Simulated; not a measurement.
# Sensitivity of the G0W0 gap of SiSe2 (1T monolayer)

Aim: change settings of a G0W0 run on SiSe2 (1T monolayer) and see what moves.

Method: G0W0 on PBE, plane waves, PAW; PAW set soft_1.

### 1. Set-up

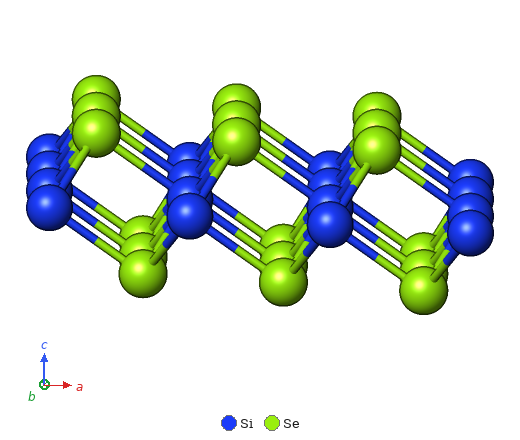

The starting structure, seen nearly edge on (silicon blue, selenium green). 3×3×1 cells are drawn. Some periodic images of atoms are drawn too.

The cell holds 3 atoms: 1 Si and 2 Se. Its edges and angles: a = 3.508 Å, b = 3.508 Å, c = 28.900 Å, α = 90.0°, β = 90.0°, γ = 120.0°. Vacuum lies along c.

As a file:

```cif
data_structure
_symmetry_space_group_name_H-M 'P 1'
_symmetry_Int_Tables_number 1
_cell_length_a 3.5082
_cell_length_b 3.5082
_cell_length_c 28.9000
_cell_angle_alpha 90.000
_cell_angle_beta 90.000
_cell_angle_gamma 120.000
_cell_volume 308.04
loop_
_atom_site_label
_atom_site_type_symbol
_atom_site_fract_x
_atom_site_fract_y
_atom_site_fract_z
_atom_site_occupancy
Si1 Si 0.00000 0.00000 0.50000 1
Se2 Se 0.33333 0.66667 0.54970 1
Se3 Se 0.66667 0.33333 0.45030 1
```

The structure was relaxed with PBE. The runs that relaxed it are not among those shown. The Coulomb interaction is cut off across the vacuum.

### 2. The base run: 6×6×1 mesh, 277 empty bands, screening to 54 eV, PAW set soft_1 files

G0W0 replaces the xc potential by the self-energy, built once from these orbitals. Only a window of levels is corrected, while the sums run over the empty bands that the input names. This step takes PAW set soft_1 files.

Input file input.yaml:

```yaml
crystal:
  lattice:
    - [3.5082383166, 0.0, 0.0]
    - [-1.7541191583, 3.0382235047, 0.0]
    - [0.0, 0.0, 28.9]
  atoms:
    - { symbol: Si, position: [0.0, 0.0, 0.5] }
    - { symbol: Se, position: [0.3333333333, 0.6666666667, 0.5496987747] }
    - { symbol: Se, position: [0.6666666667, 0.3333333333, 0.4503012253] }
  periodic: [true, true, false]
kpoints:
  mp_grid: { grid: [6, 6, 1] }
hamiltonian:
  xc: pbe
  pseudopotentials: { kind: paw, paw: { folder: soft_1 } }
scf:
  occupations: { method: fixed }
gw:
  n_empty_bands: 277
  ecut_chi: 54.0
  qp_bands: [v2, c2]
  qp_kpoints: band_edges
  screening: { model: contour_deformation }
```

Command:

```
dft run input.yaml --threads 4 --pin off --max-ram 17510MiB --backend cpu --events-out ev --progress --plain --runs-dir out
```

Numbers of over 12 decimals in the logs are rounded to 6 here.

Output:

```text
Engine: dft, aarch64-unknown-linux-gnu
Pseudopotentials: kind: paw
Pseudopotential: Si, paw, valence charge 4, recommended cutoff 420 eV (normal), soft_1/Si.paw
Pseudopotential: Se, paw, valence charge 16, recommended cutoff 420 eV (normal), soft_1/Se.paw
Functional definition: PBE
  parameter kappa = 0.804
  parameter beta = 0.066725
  exchange = pbe_x(kappa = kappa, mu = beta*pi^2/3)
  correlation = pbe_c(beta = beta)
Crystal: 3 atoms, lattice volume = 308.040 Å³
Basis set: ecut = 420 eV, 5971 PW (Γ)
Bands: 22, of which v1, the nominal top of the filled ones, is band 18 counted from 1 (17 counted from 0)
Symmetry: 12 space group operations
Space group: P-3m1 (ITA 164), of the structure as read, at distance tolerance 6.8e-5 Å
k-points: 7 of 36
Non-local potential: Si, projectors of the file, l = 0: 2, l = 1: 2, l = 2: 1
Non-local potential: Se, projectors of the file, l = 0: 2, l = 1: 2, l = 2: 3, l = 3: 1
PAW form: soft (Blöchl's): semilocal exchange-correlation on the pseudo side does not see the compensation charge
PAW one-centre angular grid: Si, 110 points (default); XC on 64 Gauss nodes
PAW one-centre angular grid: Se, 590 points (default); XC on 64 Gauss nodes
Initial density: superposition of atomic densities (neutral atoms: chi_scale 0, normalization atom)
Initial wavefunctions: pseudopotential atomic-orbital guess
Functional: x = pbe(κ = 0.804, μ = 0.219515), c = pbe(β = 0.066725)
iter 1 solved again at ethr=1.68e-3 eV; its pass at ethr=3.10e-3 eV (dr2=6.06e-1 eV) is discarded
SCF iter   1: F=—  HF=-11575.093294 eV  |F-HF|=—  |Δ(HF+E_count)|=         —  Δρ=1.43e-2  dr2=6.04e-1  ethr=1.68e-3  ⟨swp⟩=1.9  Hψ=1056  notcnv=0  defer=11
preconditioner: auto → none  [insulator: Δε(μ)=0.671 eV  Ē_g=10.170 eV  n_scr=16 (ndim 8)  ℏωp=8.5 eV  f_vac=0.761  ε∞_Penn≈1.7]
SCF iter   2: F=—  HF=-11574.969018 eV  |F-HF|=—  |Δ(HF+E_count)|=   1.24e-1  Δρ=6.33e-3  dr2=7.88e-2  ethr=1.68e-3  ⟨swp⟩=3.0  Hψ=252  notcnv=0  defer=13
SCF iter   3: F=—  HF=-11574.966017 eV  |F-HF|=—  |Δ(HF+E_count)|=   3.00e-3  Δρ=2.07e-3  dr2=2.24e-2  ethr=2.19e-4  ⟨swp⟩=3.4  Hψ=290  notcnv=0  defer=13
SCF iter   4: F=—  HF=-11574.964828 eV  |F-HF|=—  |Δ(HF+E_count)|=   1.19e-3  Δρ=9.33e-4  dr2=1.11e-2  ethr=6.23e-5  ⟨swp⟩=5.0  Hψ=281  notcnv=0  defer=13
SCF iter   5: F=—  HF=-11574.962399 eV  |F-HF|=—  |Δ(HF+E_count)|=   2.43e-3  Δρ=2.24e-4  dr2=8.31e-5  ethr=3.09e-5  ⟨swp⟩=3.9  Hψ=273  notcnv=0  defer=13
SCF iter   6: F=—  HF=-11574.962371 eV  |F-HF|=—  |Δ(HF+E_count)|=   2.83e-5  Δρ=4.51e-5  dr2=1.14e-5  ethr=2.31e-7  ⟨swp⟩=3.1  Hψ=376  notcnv=0  defer=13
SCF iter   7: F=—  HF=-11574.962370 eV  |F-HF|=—  |Δ(HF+E_count)|=   1.19e-6  Δρ=1.49e-5  dr2=1.08e-6  ethr=3.16e-8  ⟨swp⟩=3.0  Hψ=317  notcnv=0  defer=13
[...]
E_kinetic    = 264.580846
  E_local      = -66685.560397  (includes V_loc(G=0)·N_el)
  E_nonlocal   = -688.342178
  E_hartree    = 33241.441318
  E_xc         = -227.326990
  E_vxc        = -229.530269  (∫ρ·V_xc dr)
  E_paw        = -4771.320444  (= ΣΔE_a)
  E_vpaw       = -377.660954  (= ΣTr[D̂ρ^β])
  E_aug_tail   = -0.000731  (compensation charges beyond the density's cutoff)
  E_ewald      = 27291.566207
  E_smearing   = -0.000000  (= −TS)
  E_closure    = 0.000000  (closes the sum)
  Σ components = -11574.962369   (vs F -11574.962369, Δ=0.00e0)
--- Band table (eV; the first three rows and the last of 7) ---
  k-point 0: bands = [... 14 lower, -6.1650, -6.1650, -5.9701, -5.9701, -3.4215, -2.1631, -1.3239, -1.3239]
  k-point 1: bands = [... 14 lower, -7.2894, -7.2476, -6.9132, -5.6584, -2.9505, -1.5428 (-1.5428°), -0.6947, -0.3417]
  k-point 2: bands = [... 14 lower, -8.6443, -8.2060, -6.6957, -6.0335, -4.4747, -1.1787, -0.7064, 0.1491]
  k-point 6: bands = [... 14 lower, -10.3675, -9.9419, -6.8620, -6.8620, -3.6134, -0.1435, -0.1435, 0.8923]
  ° read free of the cell's end (the report's vacuum.weakly_bound_levels)
--- G₀W₀: contour deformation, 7 samples at zero and on the imaginary axis and 2 off it, 36 q-points, 277 empty bands' worth ---
  eigenvalues of the whole cell's RPA ε∞ on this k-mesh (on a slab, of 1 + 4πα/V) = 1.1689, 3.3929, 3.3929; static W/v taken at q = 0 is 0.502062
  gw.qp_kpoints: band_edges: 5 of 7 stored k-points solved, in 1 pass; an edge of the gap read off the rows below is read off those points alone
    valence top: of the k-points left out ik 4 came nearest to being solved in a further pass, in band 18 (counted from 1, as in the quasiparticle table): it holds the edge there only if its correction is more favourable than any solved in that band by at least 0.676 eV; those differ by 0.154 eV
    conduction bottom: of the k-points left out ik 5 came nearest to being solved in a further pass, in band 19 (counted from 1, as in the quasiparticle table): it holds the edge there only if its correction is more favourable than any solved in that band by at least 1.407 eV; those differ by 0.171 eV
    ik  band        ε_KS         Σx   Σc(E_QP)       V_xc       Z   E_QP_lin       E_QP  E_QP is
     0    17     -5.9701   -17.2885     1.6097   -15.3594  0.7388    -6.2927    -6.2894  root
     0    18     -5.9701   -17.2885     1.6097   -15.3594  0.7388    -6.2927    -6.2894  root
     0    19     -3.4215   -10.2050    -3.2458   -14.2244  0.7633    -2.6317    -2.6478  root
     0    20     -2.1631    -8.8311    -3.8613   -13.4601  0.7618    -1.3767    -1.3954  root
     1    17     -6.9132   -16.5407     2.2845   -13.6998  0.7246    -7.4816    -7.4696  root
     1    18     -5.6584   -17.5543     1.6043   -15.6314  0.7430    -5.9797    -5.9769  root
     1    19     -2.9505   -10.2403    -3.4337   -14.4214  0.7418    -2.1849    -2.2030  root
     1    20     -1.5428    -7.6153    -3.5521   -11.8424  0.7701    -0.8564    -0.8679  root
[...]
6    17     -6.8620   -16.9054     2.1491   -14.2834  0.7182    -7.3418    -7.3349  root
     6    18     -6.8620   -16.9054     2.1491   -14.2834  0.7182    -7.3418    -7.3349  root
     6    19     -3.6134    -9.7433    -3.1969   -13.6281  0.7442    -2.9094    -2.9255  root
     6    20     -0.1435    -7.4820    -4.0353   -12.1900  0.7451     0.5481     0.5292  root
[key lines of the parts left out:]
SCF converged after 8 iterations
Free energy (F): -11574.962369 eV
Fermi energy:    -5.658413 eV
```

The job ended after 61 s (4 threads of Arm Neoverse V1, shared host; peak memory 1.6 GiB; 3.8 min of CPU time).

Reading the cycles: dr2 is the Hartree energy of the density residual (eV), the measure of convergence; HF is the Harris–Foulkes estimate of the energy, which meets the free energy F at convergence.

This step gave:

- bands summed: 295
- plane waves in the screening matrix: 275
- q-points in the mesh: 36
- G0W0 gap on the mesh: 1.411 eV
- k of the valence top: 0, 0.1667, 0
- k of the conduction bottom: 0, -0.5, 0
- starting gap on the mesh: 0.4902 eV
- Z at the valence top: 0.7430
- Z at the conduction bottom: 0.7557
- least direct G0W0 gap on the computed points: 2.063 eV

The gap on the mesh goes from 0.49 eV to 1.41 eV, a correction of +0.92 eV. Between the two edge states, bare exchange in place of the xc potential would open the gap by 5.34 eV, and correlation takes back 4.42 eV.

### 3. Variant: frequency model

Edit input.yaml of step 2 so:

```diff
@@ -22,2 +22,2 @@
   qp_kpoints: band_edges
-  screening: { model: contour_deformation }
+  screening: { model: godby_needs }
```

Output:

```text
[...]
Crystal: 3 atoms, lattice volume = 308.040 Å³
Basis set: ecut = 420 eV, 5971 PW (Γ)
Bands: 22, of which v1, the nominal top of the filled ones, is band 18 counted from 1 (17 counted from 0)
[... 1 set-up line as in the run before ...]
[...]
k-points: 7 of 36
[...]
SCF iter   8: F=-11574.962369 eV  HF=-11574.962369 eV  |F-HF|=4.47e-8  |Δ(HF+E_count)|=   5.92e-7  Δρ=2.73e-6  dr2=5.00e-8  ethr=2.78e-10  ⟨swp⟩=15.0  Hψ=1091  notcnv=0
SCF 1 converged in 8 iterations: F = -11574.962369 eV  dr2 = 5.00e-8
[...]
NSCF: frozen V_eff on 7 k-points
G₀W₀ screening: q 1/7
[... further progress lines ...]
SCF converged after 8 iterations
Free energy (F): -11574.962369 eV
[...]
Internal energy: -11574.962369 eV  (E = F + TS)
E sigma→0 (E₀):  -11574.962369 eV
Fermi energy:    -5.658413 eV
[...]
--- Band table (eV; the first three rows and the last of 7) ---
  k-point 0: bands = [... 14 lower, -6.1650, -6.1650, -5.9701, -5.9701, -3.4215, -2.1631, -1.3239, -1.3239]
  k-point 1: bands = [... 14 lower, -7.2894, -7.2476, -6.9132, -5.6584, -2.9505, -1.5428 (-1.5428°), -0.6947, -0.3417]
  k-point 2: bands = [... 14 lower, -8.6443, -8.2060, -6.6957, -6.0335, -4.4747, -1.1787, -0.7064, 0.1491]
  k-point 6: bands = [... 14 lower, -10.3675, -9.9419, -6.8620, -6.8620, -3.6134, -0.1435, -0.1435, 0.8923]
  ° read free of the cell's end (the report's vacuum.weakly_bound_levels)
--- G₀W₀: ω_p = 30.8449 eV, 36 q-points, 277 empty bands' worth ---
[...]
GN-PPA: 834920/2818507 pairs with Re ω̃² < 0 across q-mesh
[...]
0    17     -5.9701   -17.2885     1.5875   -15.3594  0.7798    -6.3126    -6.3116  root
     0    18     -5.9701   -17.2885     1.5875   -15.3594  0.7798    -6.3126    -6.3116  root
     0    19     -3.4215   -10.2050    -3.2238   -14.2244  0.7989    -2.6187    -2.6259  root
     0    20     -2.1631    -8.8311    -3.8584   -13.4601  0.7932    -1.3877    -1.3925  root
     1    17     -6.9132   -16.5407     2.2057   -13.6998  0.7764    -7.5521    -7.5484  root
     1    18     -5.6584   -17.5543     1.5908   -15.6314  0.7804    -5.9914    -5.9905  root
     1    19     -2.9505   -10.2403    -3.3884   -14.4214  0.7821    -2.1524    -2.1578  root
     1    20     -1.5428    -7.6153    -3.5417   -11.8424  0.8058    -0.8521    -0.8574  root
[...]
6    17     -6.8620   -16.9054     2.0767   -14.2834  0.7749    -7.4106    -7.4073  root
     6    18     -6.8620   -16.9054     2.0767   -14.2834  0.7749    -7.4106    -7.4073  root
     6    19     -3.6134    -9.7433    -3.1615   -13.6281  0.7837    -2.8856    -2.8901  root
     6    20     -0.1435    -7.4820    -4.0038   -12.1900  0.7860     0.5666     0.5606  root
```

Run time: 58 s. Hardware: 4 threads; peak memory 1.6 GiB; 3.7 min of CPU time.

The G0W0 gap on the mesh is 1.418 eV.

Against the base:

| setting | base | variant |
| --- | --- | --- |
| frequency model | contour deformation | plasmon pole |

| quantity | variant | base |
| --- | --- | --- |
| starting gap on the mesh | 0.490 | 0.490 |
| G0W0 gap on the mesh | 1.418 | 1.411 |
| least direct G0W0 gap on the computed points | 2.090 | 2.063 |
| Z at the valence top | 0.780 | 0.743 |
| Z at the conduction bottom | 0.789 | 0.756 |

### 4. Outcome

- base: 1.41 eV, 61 s
- frequency model: 1.42 eV, 58 s

What this shows: Frequency model: the gap moves by +0.01 eV. All runs here use a coarse mesh and modest cutoffs; they test settings and are not final values. The mesh in the plane is coarse for a sheet; gap and any exciton binding can still move on denser ones. The many-body steps are scalar-relativistic: spin-orbit coupling is not in them.

[Paths, hosts, dates, memory and timing lines, banners, echoed tables and standing remarks are left out of the program output.]

[Logs are printed without paths, hosts, clocks, repeated set-up lines and the standing remarks that a program may print on its own settings, such as how far it seeks lower states.]

[Runs of the session that timed out or met a known fault of the program may be left out.]

[Cells called generated may have been cut or substituted from an entry of the Crystallography Open Database or the Materials Project.]

[Hosts, paths, dates, database ids (printed as entryN), source tags and the programs' standing remarks are cut or masked in the printed files.]
